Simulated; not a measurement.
# HfSi₂N₄ monolayer: how its atoms lie

HfSi₂N₄ monolayer; a = 3.020 Å in the plane. Cell and atoms were relaxed with PBE with D3(BJ) dispersion.

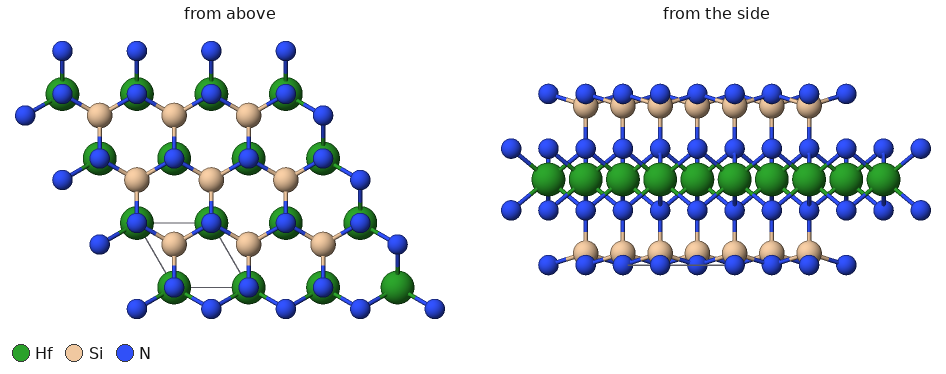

From bottom to top the planes hold N, Si, N, Hf, N, Si, N, and the layer measures 6.94 Å from the lowest to the highest nuclei. Each Hf has six N neighbours, 2.15 Å away, at the corners of a trigonal prism. Around each Si lie four N, at the corners of a tetrahedron, 1.74–1.81 Å away. Seen from above, the lower neighbours of Hf hide right under the upper ones, as in any trigonal prism that stands upright.

Measured cost: 73 s on 4 threads of Intel Xeon Platinum 8375C at 2.90GHz (Ice Lake), shared host (cell relaxation, PBE-D3(BJ), HfSi2N4, 7 atoms, k-mesh 12×12×1, cutoff 420 eV).
